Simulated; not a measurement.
**SiN$_{2}$H$_{6}$: molecular dynamics (part 1 of 2)**

SiN$_{2}$H$_{6}$, computed with RKS r2SCAN-D4/6-31G*.

It belongs to a series of runs on one base structure; here: dynamics from the start.

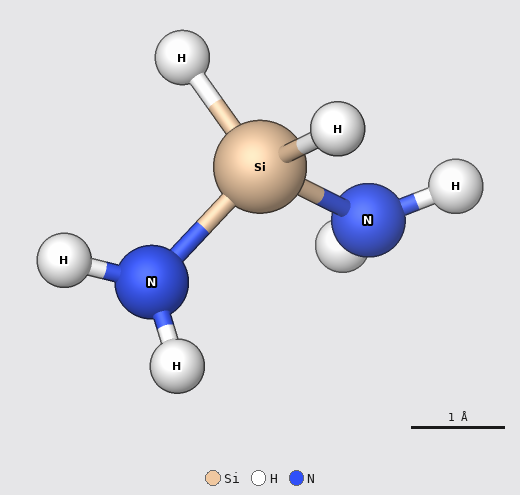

Figure 1. The structure as given in the input (ball-and-stick view, seen at a tilt). Bond lengths as drawn: H–N 1.01 Å, H–Si 1.50 Å and N–Si 1.72 Å.

Input file
```yaml
crystal:
  periodic: [false, false, false]
  atoms:
    - { symbol: Si, position_ang: [-0.105669, 0.003272, -0.019844] }
    - { symbol: H, position_ang: [-0.196008, -0.12229, 1.469987] }
    - { symbol: H, position_ang: [1.344359, 0.137291, -0.370359] }
    - { symbol: "N", position_ang: [-0.812572, 1.384032, -0.772414] }
    - { symbol: H, position_ang: [-1.791172, 1.601175, -0.628403] }
    - { symbol: H, position_ang: [-0.262719, 2.221432, -0.913727] }
    - { symbol: "N", position_ang: [-0.958194, -1.388563, -0.574603] }
    - { symbol: H, position_ang: [-1.00029, -2.219419, 0.001086] }
    - { symbol: H, position_ang: [-0.983437, -1.61693, -1.560823] }
basis:
  gaussian: { orbitals: "6-31G*" }
hamiltonian:
  xc: r2scan
  dispersion: d4
md:
  timestep: 1.0
  n_steps: 150
  ensemble: nve
  temperature: 200.0
  initial_velocities: maxwell_boltzmann
  seed: 290708
```

Machine: 1 thread of Arm Neoverse V2, 24 GiB of memory available, shared host.

Launched with:
```bash
dft run input.yaml --threads 1 --pin off --max-ram 2048MiB --backend cpu --events-out ev --progress --plain --runs-dir out
```

Log
```
Engine: dft, aarch64-unknown-linux-gnu
Functional definition: r2SCAN
  parameter k0 = 0.174
  parameter k1 = 0.065
  parameter a1 = 4.9479
  exchange = r2scan_x(k0 = k0, k1 = k1, a1 = a1)
  correlation = r2scan_c
838 factors; their error is unknown
mean field evaluation 1: about -10942.5472 eV, gradient 7.5e1 eV
mean field evaluation 2: about -10921.6374 eV, gradient 1.2e2 eV
mean field evaluation 4: about -10953.4686 eV, gradient 2.4e0 eV
mean field evaluation 8: about -10953.4337 eV, gradient 3.4e-2 eV
mean field -10953.43374988 eV, -402.5312658041 hartree, gradient 3.2e-5 eV, S^2 0.000000; 0 other end points of the search recorded, 0 dependent functions left out
the calculation of the forces begins
reference -10953.43375835 eV, -402.5312661152 hartree; 17, 17 occupied and 44, 44 virtual orbitals, 838 factors
md step     0: t =     0.00 fs  T =   200.0 K  F+E_penalty+E_count = -10953.46646532 eV  E_kin = 0.180964 eV  conserved = -10953.28550132 eV  (25 SCF iters)
these checks for a lower state are left out or cut short: starts, cluster_reference, orbital_swaps, neighbouring_geometries, increment
838 factors; their error is unknown
mean field evaluation 16: about -10953.4609 eV, gradient 1.6e0 eV
mean field -10953.41708442 eV, -402.5306533597 hartree, gradient 1.7e-5 eV, S^2 0.000000; 0 other end points of the search recorded, 0 dependent functions left out
the calculation of the forces begins
reference -10953.41709288 eV, -402.5306536707 hartree; 17, 17 occupied and 44, 44 virtual orbitals, 838 factors
md step     1: t =     1.00 fs  T =   183.5 K  F+E_penalty+E_count = -10953.44979832 eV  E_kin = 0.166017 eV  conserved = -10953.28378116 eV  (28 SCF iters, 3 dispersion substeps)
[... from here on the SCF iterations and repeated set-up lines of each step are left out, up to the last step ...]
md step     2: t =     2.00 fs  T =   154.3 K  F+E_penalty+E_count = -10953.42136844 eV  E_kin = 0.139638 eV  conserved = -10953.28173070 eV  (28 SCF iters, 3 dispersion substeps)
md step     3: t =     3.00 fs  T =   142.5 K  F+E_penalty+E_count = -10953.41095865 eV  E_kin = 0.128962 eV  conserved = -10953.28199674 eV  (27 SCF iters, 3 dispersion substeps)
md step     4: t =     4.00 fs  T =   145.1 K  F+E_penalty+E_count = -10953.41515936 eV  E_kin = 0.131268 eV  conserved = -10953.28389110 eV  (28 SCF iters, 3 dispersion substeps)
md step     5: t =     5.00 fs  T =   135.7 K  F+E_penalty+E_count = -10953.40722143 eV  E_kin = 0.122762 eV  conserved = -10953.28445972 eV  (28 SCF iters, 3 dispersion substeps)
md step     6: t =     6.00 fs  T =   109.3 K  F+E_penalty+E_count = -10953.38110224 eV  E_kin = 0.098898 eV  conserved = -10953.28220439 eV  (28 SCF iters, 3 dispersion substeps)
md step     7: t =     7.00 fs  T =    97.6 K  F+E_penalty+E_count = -10953.36932036 eV  E_kin = 0.088318 eV  conserved = -10953.28100232 eV  (28 SCF iters, 3 dispersion substeps)
md step     8: t =     8.00 fs  T =   115.1 K  F+E_penalty+E_count = -10953.38767272 eV  E_kin = 0.104126 eV  conserved = -10953.28354672 eV  (29 SCF iters, 3 dispersion substeps)
md step     9: t =     9.00 fs  T =   128.2 K  F+E_penalty+E_count = -10953.40109907 eV  E_kin = 0.115985 eV  conserved = -10953.28511395 eV  (29 SCF iters, 3 dispersion substeps)
md step    10: t =    10.00 fs  T =   112.8 K  F+E_penalty+E_count = -10953.38564614 eV  E_kin = 0.102055 eV  conserved = -10953.28359129 eV  (29 SCF iters, 3 dispersion substeps)
md step    11: t =    11.00 fs  T =    88.1 K  F+E_penalty+E_count = -10953.36154765 eV  E_kin = 0.079756 eV  conserved = -10953.28179196 eV  (29 SCF iters, 3 dispersion substeps)
md step    12: t =    12.00 fs  T =    80.5 K  F+E_penalty+E_count = -10953.35495792 eV  E_kin = 0.072841 eV  conserved = -10953.28211736 eV  (29 SCF iters, 3 dispersion substeps)
md step    13: t =    13.00 fs  T =    85.7 K  F+E_penalty+E_count = -10953.36149334 eV  E_kin = 0.077571 eV  conserved = -10953.28392268 eV  (29 SCF iters, 3 dispersion substeps)
md step    14: t =    14.00 fs  T =    78.9 K  F+E_penalty+E_count = -10953.35575226 eV  E_kin = 0.071422 eV  conserved = -10953.28433007 eV  (29 SCF iters, 3 dispersion substeps)
md step    15: t =    15.00 fs  T =    57.4 K  F+E_penalty+E_count = -10953.33393049 eV  E_kin = 0.051907 eV  conserved = -10953.28202338 eV  (29 SCF iters, 3 dispersion substeps)
md step    16: t =    16.00 fs  T =    52.9 K  F+E_penalty+E_count = -10953.32887612 eV  E_kin = 0.047859 eV  conserved = -10953.28101710 eV  (28 SCF iters, 3 dispersion substeps)
md step    17: t =    17.00 fs  T =    77.8 K  F+E_penalty+E_count = -10953.35391634 eV  E_kin = 0.070440 eV  conserved = -10953.28347636 eV  (26 SCF iters, 3 dispersion substeps)
md step    18: t =    18.00 fs  T =    99.7 K  F+E_penalty+E_count = -10953.37512211 eV  E_kin = 0.090253 eV  conserved = -10953.28486909 eV  (29 SCF iters, 3 dispersion substeps)
md step    19: t =    19.00 fs  T =    96.4 K  F+E_penalty+E_count = -10953.37083283 eV  E_kin = 0.087239 eV  conserved = -10953.28359387 eV  (29 SCF iters, 3 dispersion substeps)
md step    20: t =    20.00 fs  T =    83.9 K  F+E_penalty+E_count = -10953.35805545 eV  E_kin = 0.075954 eV  conserved = -10953.28210156 eV  (28 SCF iters, 3 dispersion substeps)
md step    21: t =    21.00 fs  T =    83.9 K  F+E_penalty+E_count = -10953.35841330 eV  E_kin = 0.075937 eV  conserved = -10953.28247605 eV  (29 SCF iters, 3 dispersion substeps)
md step    22: t =    22.00 fs  T =    90.8 K  F+E_penalty+E_count = -10953.36635676 eV  E_kin = 0.082161 eV  conserved = -10953.28419537 eV  (28 SCF iters, 3 dispersion substeps)
md step    23: t =    23.00 fs  T =    80.9 K  F+E_penalty+E_count = -10953.35766536 eV  E_kin = 0.073221 eV  conserved = -10953.28444467 eV  (29 SCF iters, 3 dispersion substeps)
md step    24: t =    24.00 fs  T =    53.7 K  F+E_penalty+E_count = -10953.33064412 eV  E_kin = 0.048548 eV  conserved = -10953.28209638 eV  (29 SCF iters, 3 dispersion substeps)
md step    25: t =    25.00 fs  T =    41.5 K  F+E_penalty+E_count = -10953.31868047 eV  E_kin = 0.037595 eV  conserved = -10953.28108546 eV  (29 SCF iters, 3 dispersion substeps)
md step    26: t =    26.00 fs  T =    58.2 K  F+E_penalty+E_count = -10953.33581311 eV  E_kin = 0.052670 eV  conserved = -10953.28314350 eV  (28 SCF iters, 3 dispersion substeps)
md step    27: t =    27.00 fs  T =    77.1 K  F+E_penalty+E_count = -10953.35395459 eV  E_kin = 0.069720 eV  conserved = -10953.28423453 eV  (29 SCF iters, 3 dispersion substeps)
md step    28: t =    28.00 fs  T =    80.2 K  F+E_penalty+E_count = -10953.35580202 eV  E_kin = 0.072598 eV  conserved = -10953.28320420 eV  (29 SCF iters, 3 dispersion substeps)
md step    29: t =    29.00 fs  T =    80.5 K  F+E_penalty+E_count = -10953.35492495 eV  E_kin = 0.072799 eV  conserved = -10953.28212595 eV  (29 SCF iters, 3 dispersion substeps)
md step    30: t =    30.00 fs  T =    92.9 K  F+E_penalty+E_count = -10953.36670642 eV  E_kin = 0.084014 eV  conserved = -10953.28269284 eV  (28 SCF iters, 3 dispersion substeps)
md step    31: t =    31.00 fs  T =   108.7 K  F+E_penalty+E_count = -10953.38269385 eV  E_kin = 0.098349 eV  conserved = -10953.28434510 eV  (28 SCF iters, 3 dispersion substeps)
md step    32: t =    32.00 fs  T =   105.3 K  F+E_penalty+E_count = -10953.37978742 eV  E_kin = 0.095255 eV  conserved = -10953.28453222 eV  (28 SCF iters, 3 dispersion substeps)
md step    33: t =    33.00 fs  T =    82.6 K  F+E_penalty+E_count = -10953.35716098 eV  E_kin = 0.074747 eV  conserved = -10953.28241386 eV  (27 SCF iters, 3 dispersion substeps)
md step    34: t =    34.00 fs  T =    70.4 K  F+E_penalty+E_count = -10953.34517976 eV  E_kin = 0.063696 eV  conserved = -10953.28148406 eV  (27 SCF iters, 3 dispersion substeps)
md step    35: t =    35.00 fs  T =    81.9 K  F+E_penalty+E_count = -10953.35717544 eV  E_kin = 0.074073 eV  conserved = -10953.28310252 eV  (28 SCF iters, 3 dispersion substeps)
md step    36: t =    36.00 fs  T =    96.4 K  F+E_penalty+E_count = -10953.37115198 eV  E_kin = 0.087202 eV  conserved = -10953.28395014 eV  (26 SCF iters, 3 dispersion substeps)
md step    37: t =    37.00 fs  T =    99.9 K  F+E_penalty+E_count = -10953.37352029 eV  E_kin = 0.090415 eV  conserved = -10953.28310479 eV  (28 SCF iters, 3 dispersion substeps)
md step    38: t =    38.00 fs  T =   103.2 K  F+E_penalty+E_count = -10953.37553438 eV  E_kin = 0.093374 eV  conserved = -10953.28215997 eV  (28 SCF iters, 3 dispersion substeps)
md step    39: t =    39.00 fs  T =   119.1 K  F+E_penalty+E_count = -10953.39044844 eV  E_kin = 0.107768 eV  conserved = -10953.28268041 eV  (28 SCF iters, 3 dispersion substeps)
md step    40: t =    40.00 fs  T =   139.0 K  F+E_penalty+E_count = -10953.41011925 eV  E_kin = 0.125809 eV  conserved = -10953.28431017 eV  (28 SCF iters, 3 dispersion substeps)
md step    41: t =    41.00 fs  T =   140.2 K  F+E_penalty+E_count = -10953.41149793 eV  E_kin = 0.126877 eV  conserved = -10953.28462060 eV  (28 SCF iters, 3 dispersion substeps)
md step    42: t =    42.00 fs  T =   120.1 K  F+E_penalty+E_count = -10953.39146047 eV  E_kin = 0.108681 eV  conserved = -10953.28277921 eV  (28 SCF iters, 3 dispersion substeps)
md step    43: t =    43.00 fs  T =   104.1 K  F+E_penalty+E_count = -10953.37608638 eV  E_kin = 0.094176 eV  conserved = -10953.28191038 eV  (28 SCF iters, 3 dispersion substeps)
md step    44: t =    44.00 fs  T =   104.5 K  F+E_penalty+E_count = -10953.37776847 eV  E_kin = 0.094589 eV  conserved = -10953.28317956 eV  (28 SCF iters, 3 dispersion substeps)
md step    45: t =    45.00 fs  T =   105.7 K  F+E_penalty+E_count = -10953.37934190 eV  E_kin = 0.095603 eV  conserved = -10953.28373859 eV  (28 SCF iters, 3 dispersion substeps)
md step    46: t =    46.00 fs  T =    98.0 K  F+E_penalty+E_count = -10953.37156040 eV  E_kin = 0.088685 eV  conserved = -10953.28287549 eV  (28 SCF iters, 3 dispersion substeps)
md step    47: t =    47.00 fs  T =    93.4 K  F+E_penalty+E_count = -10953.36638532 eV  E_kin = 0.084465 eV  conserved = -10953.28192021 eV  (28 SCF iters, 3 dispersion substeps)
md step    48: t =    48.00 fs  T =   105.2 K  F+E_penalty+E_count = -10953.37754805 eV  E_kin = 0.095226 eV  conserved = -10953.28232205 eV  (27 SCF iters, 3 dispersion substeps)
md step    49: t =    49.00 fs  T =   127.3 K  F+E_penalty+E_count = -10953.39902172 eV  E_kin = 0.115196 eV  conserved = -10953.28382612 eV  (28 SCF iters, 3 dispersion substeps)
md step    50: t =    50.00 fs  T =   138.6 K  F+E_penalty+E_count = -10953.40972749 eV  E_kin = 0.125431 eV  conserved = -10953.28429608 eV  (29 SCF iters, 3 dispersion substeps)
md step    51: t =    51.00 fs  T =   133.4 K  F+E_penalty+E_count = -10953.40381237 eV  E_kin = 0.120746 eV  conserved = -10953.28306644 eV  (27 SCF iters, 3 dispersion substeps)
md step    52: t =    52.00 fs  T =   128.1 K  F+E_penalty+E_count = -10953.39845615 eV  E_kin = 0.115896 eV  conserved = -10953.28255973 eV  (28 SCF iters, 3 dispersion substeps)
md step    53: t =    53.00 fs  T =   129.8 K  F+E_penalty+E_count = -10953.40095320 eV  E_kin = 0.117480 eV  conserved = -10953.28347272 eV  (29 SCF iters, 3 dispersion substeps)
md step    54: t =    54.00 fs  T =   127.3 K  F+E_penalty+E_count = -10953.39888316 eV  E_kin = 0.115146 eV  conserved = -10953.28373715 eV  (28 SCF iters, 3 dispersion substeps)
md step    55: t =    55.00 fs  T =   115.2 K  F+E_penalty+E_count = -10953.38732287 eV  E_kin = 0.104273 eV  conserved = -10953.28305005 eV  (26 SCF iters, 3 dispersion substeps)
md step    56: t =    56.00 fs  T =   103.9 K  F+E_penalty+E_count = -10953.37616730 eV  E_kin = 0.093974 eV  conserved = -10953.28219371 eV  (28 SCF iters, 3 dispersion substeps)
md step    57: t =    57.00 fs  T =   105.8 K  F+E_penalty+E_count = -10953.37796600 eV  E_kin = 0.095715 eV  conserved = -10953.28225094 eV  (29 SCF iters, 3 dispersion substeps)
md step    58: t =    58.00 fs  T =   119.6 K  F+E_penalty+E_count = -10953.39160057 eV  E_kin = 0.108216 eV  conserved = -10953.28338422 eV  (29 SCF iters, 3 dispersion substeps)
md step    59: t =    59.00 fs  T =   129.4 K  F+E_penalty+E_count = -10953.40110738 eV  E_kin = 0.117115 eV  conserved = -10953.28399213 eV  (29 SCF iters, 3 dispersion substeps)
md step    60: t =    60.00 fs  T =   127.0 K  F+E_penalty+E_count = -10953.39822271 eV  E_kin = 0.114954 eV  conserved = -10953.28326842 eV  (28 SCF iters, 3 dispersion substeps)
md step    61: t =    61.00 fs  T =   121.4 K  F+E_penalty+E_count = -10953.39269015 eV  E_kin = 0.109813 eV  conserved = -10953.28287714 eV  (28 SCF iters, 3 dispersion substeps)
md step    62: t =    62.00 fs  T =   117.7 K  F+E_penalty+E_count = -10953.38999797 eV  E_kin = 0.106517 eV  conserved = -10953.28348100 eV  (28 SCF iters, 3 dispersion substeps)
md step    63: t =    63.00 fs  T =   109.0 K  F+E_penalty+E_count = -10953.38228347 eV  E_kin = 0.098662 eV  conserved = -10953.28362190 eV  (28 SCF iters, 3 dispersion substeps)
md step    64: t =    64.00 fs  T =    92.3 K  F+E_penalty+E_count = -10953.36669805 eV  E_kin = 0.083505 eV  conserved = -10953.28319343 eV  (29 SCF iters, 3 dispersion substeps)
md step    65: t =    65.00 fs  T =    74.0 K  F+E_penalty+E_count = -10953.34947578 eV  E_kin = 0.066943 eV  conserved = -10953.28253283 eV  (29 SCF iters, 3 dispersion substeps)
md step    66: t =    66.00 fs  T =    64.3 K  F+E_penalty+E_count = -10953.34039776 eV  E_kin = 0.058168 eV  conserved = -10953.28222977 eV  (29 SCF iters, 3 dispersion substeps)
md step    67: t =    67.00 fs  T =    67.0 K  F+E_penalty+E_count = -10953.34339596 eV  E_kin = 0.060594 eV  conserved = -10953.28280201 eV  (29 SCF iters, 3 dispersion substeps)
md step    68: t =    68.00 fs  T =    74.2 K  F+E_penalty+E_count = -10953.35047670 eV  E_kin = 0.067141 eV  conserved = -10953.28333568 eV  (29 SCF iters, 3 dispersion substeps)
md step    69: t =    69.00 fs  T =    78.8 K  F+E_penalty+E_count = -10953.35438609 eV  E_kin = 0.071309 eV  conserved = -10953.28307707 eV  (29 SCF iters, 3 dispersion substeps)
md step    70: t =    70.00 fs  T =    83.4 K  F+E_penalty+E_count = -10953.35840680 eV  E_kin = 0.075438 eV  conserved = -10953.28296870 eV  (29 SCF iters, 3 dispersion substeps)
md step    71: t =    71.00 fs  T =    89.1 K  F+E_penalty+E_count = -10953.36402893 eV  E_kin = 0.080601 eV  conserved = -10953.28342835 eV  (28 SCF iters, 3 dispersion substeps)
md step    72: t =    72.00 fs  T =    90.6 K  F+E_penalty+E_count = -10953.36543063 eV  E_kin = 0.081941 eV  conserved = -10953.28348932 eV  (29 SCF iters, 3 dispersion substeps)
md step    73: t =    73.00 fs  T =    85.4 K  F+E_penalty+E_count = -10953.36074537 eV  E_kin = 0.077288 eV  conserved = -10953.28345768 eV  (29 SCF iters, 3 dispersion substeps)
md step    74: t =    74.00 fs  T =    74.1 K  F+E_penalty+E_count = -10953.35032225 eV  E_kin = 0.067068 eV  conserved = -10953.28325390 eV  (26 SCF iters, 3 dispersion substeps)
md step    75: t =    75.00 fs  T =    60.8 K  F+E_penalty+E_count = -10953.33765457 eV  E_kin = 0.055026 eV  conserved = -10953.28262810 eV  (29 SCF iters, 3 dispersion substeps)
md step    76: t =    76.00 fs  T =    54.0 K  F+E_penalty+E_count = -10953.33132025 eV  E_kin = 0.048862 eV  conserved = -10953.28245823 eV  (29 SCF iters, 3 dispersion substeps)
md step    77: t =    77.00 fs  T =    56.5 K  F+E_penalty+E_count = -10953.33393143 eV  E_kin = 0.051139 eV  conserved = -10953.28279272 eV  (29 SCF iters, 3 dispersion substeps)
md step    78: t =    78.00 fs  T =    64.3 K  F+E_penalty+E_count = -10953.34114754 eV  E_kin = 0.058206 eV  conserved = -10953.28294190 eV  (29 SCF iters, 3 dispersion substeps)
md step    79: t =    79.00 fs  T =    74.3 K  F+E_penalty+E_count = -10953.35036864 eV  E_kin = 0.067257 eV  conserved = -10953.28311189 eV  (29 SCF iters, 3 dispersion substeps)
md step    80: t =    80.00 fs  T =    83.4 K  F+E_penalty+E_count = -10953.35888305 eV  E_kin = 0.075451 eV  conserved = -10953.28343254 eV  (29 SCF iters, 3 dispersion substeps)
md step    81: t =    81.00 fs  T =    88.2 K  F+E_penalty+E_count = -10953.36305662 eV  E_kin = 0.079806 eV  conserved = -10953.28325033 eV  (29 SCF iters, 3 dispersion substeps)
md step    82: t =    82.00 fs  T =    90.0 K  F+E_penalty+E_count = -10953.36479735 eV  E_kin = 0.081427 eV  conserved = -10953.28336988 eV  (29 SCF iters, 3 dispersion substeps)
md step    83: t =    83.00 fs  T =    86.5 K  F+E_penalty+E_count = -10953.36205295 eV  E_kin = 0.078297 eV  conserved = -10953.28375580 eV  (28 SCF iters, 3 dispersion substeps)
md step    84: t =    84.00 fs  T =    73.7 K  F+E_penalty+E_count = -10953.34991898 eV  E_kin = 0.066654 eV  conserved = -10953.28326547 eV  (28 SCF iters, 3 dispersion substeps)
md step    85: t =    85.00 fs  T =    57.8 K  F+E_penalty+E_count = -10953.33485875 eV  E_kin = 0.052288 eV  conserved = -10953.28257042 eV  (28 SCF iters, 3 dispersion substeps)
md step    86: t =    86.00 fs  T =    49.2 K  F+E_penalty+E_count = -10953.32697799 eV  E_kin = 0.044554 eV  conserved = -10953.28242383 eV  (28 SCF iters, 3 dispersion substeps)
md step    87: t =    87.00 fs  T =    51.3 K  F+E_penalty+E_count = -10953.32903393 eV  E_kin = 0.046394 eV  conserved = -10953.28263980 eV  (28 SCF iters, 3 dispersion substeps)
md step    88: t =    88.00 fs  T =    60.2 K  F+E_penalty+E_count = -10953.33762491 eV  E_kin = 0.054506 eV  conserved = -10953.28311889 eV  (28 SCF iters, 3 dispersion substeps)
md step    89: t =    89.00 fs  T =    69.0 K  F+E_penalty+E_count = -10953.34580188 eV  E_kin = 0.062474 eV  conserved = -10953.28332816 eV  (28 SCF iters, 3 dispersion substeps)
md step    90: t =    90.00 fs  T =    76.3 K  F+E_penalty+E_count = -10953.35170779 eV  E_kin = 0.069029 eV  conserved = -10953.28267844 eV  (28 SCF iters, 3 dispersion substeps)
md step    91: t =    91.00 fs  T =    89.2 K  F+E_penalty+E_count = -10953.36361989 eV  E_kin = 0.080692 eV  conserved = -10953.28292760 eV  (28 SCF iters, 3 dispersion substeps)
md step    92: t =    92.00 fs  T =   103.1 K  F+E_penalty+E_count = -10953.37740978 eV  E_kin = 0.093323 eV  conserved = -10953.28408727 eV  (28 SCF iters, 3 dispersion substeps)
md step    93: t =    93.00 fs  T =   103.0 K  F+E_penalty+E_count = -10953.37716815 eV  E_kin = 0.093232 eV  conserved = -10953.28393598 eV  (26 SCF iters, 3 dispersion substeps)
md step    94: t =    94.00 fs  T =    89.8 K  F+E_penalty+E_count = -10953.36414624 eV  E_kin = 0.081252 eV  conserved = -10953.28289431 eV  (28 SCF iters, 3 dispersion substeps)
md step    95: t =    95.00 fs  T =    78.4 K  F+E_penalty+E_count = -10953.35328877 eV  E_kin = 0.070921 eV  conserved = -10953.28236816 eV  (28 SCF iters, 3 dispersion substeps)
md step    96: t =    96.00 fs  T =    77.7 K  F+E_penalty+E_count = -10953.35300328 eV  E_kin = 0.070345 eV  conserved = -10953.28265823 eV  (27 SCF iters, 3 dispersion substeps)
md step    97: t =    97.00 fs  T =    83.7 K  F+E_penalty+E_count = -10953.35913548 eV  E_kin = 0.075777 eV  conserved = -10953.28335813 eV  (28 SCF iters, 3 dispersion substeps)
md step    98: t =    98.00 fs  T =    86.9 K  F+E_penalty+E_count = -10953.36194508 eV  E_kin = 0.078603 eV  conserved = -10953.28334184 eV  (28 SCF iters, 3 dispersion substeps)
md step    99: t =    99.00 fs  T =    89.1 K  F+E_penalty+E_count = -10953.36288955 eV  E_kin = 0.080642 eV  conserved = -10953.28224707 eV  (28 SCF iters, 3 dispersion substeps)
md step   100: t =   100.00 fs  T =   103.7 K  F+E_penalty+E_count = -10953.37639362 eV  E_kin = 0.093842 eV  conserved = -10953.28255181 eV  (28 SCF iters, 3 dispersion substeps)
md step   101: t =   101.00 fs  T =   125.2 K  F+E_penalty+E_count = -10953.39746057 eV  E_kin = 0.113315 eV  conserved = -10953.28414523 eV  (28 SCF iters, 3 dispersion substeps)
md step   102: t =   102.00 fs  T =   132.0 K  F+E_penalty+E_count = -10953.40368119 eV  E_kin = 0.119474 eV  conserved = -10953.28420732 eV  (28 SCF iters, 3 dispersion substeps)
md step   103: t =   103.00 fs  T =   121.0 K  F+E_penalty+E_count = -10953.39258130 eV  E_kin = 0.109494 eV  conserved = -10953.28308751 eV  (28 SCF iters, 3 dispersion substeps)
md step   104: t =   104.00 fs  T =   107.8 K  F+E_penalty+E_count = -10953.37991643 eV  E_kin = 0.097500 eV  conserved = -10953.28241679 eV  (28 SCF iters, 3 dispersion substeps)
md step   105: t =   105.00 fs  T =   103.1 K  F+E_penalty+E_count = -10953.37606734 eV  E_kin = 0.093326 eV  conserved = -10953.28274120 eV  (28 SCF iters, 3 dispersion substeps)
```

The r2SCAN-D4/6-31G* dynamics run behind this (9 atoms in its input) needed 7.2 min of wall time on one thread of Arm Neoverse V2. The machine was shared with other jobs. The program was a development build.
